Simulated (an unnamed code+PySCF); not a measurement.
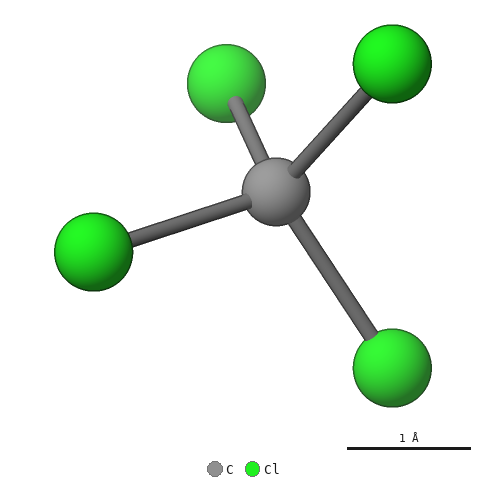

Simulated data, not a measurement (program: the unnamed code+PySCF).

Every bond is drawn as one stick, whatever its order.

Charge +1, doublet. Geometry: a fixed input geometry, not necessarily a minimum.

What is the molecular formula?

Answer. CCl4(+), 5 atoms: 1 carbon and 4 chlorine.

How many bonds of each kind are drawn?

Answer. 4 C–Cl. Sticks follow a distance rule.
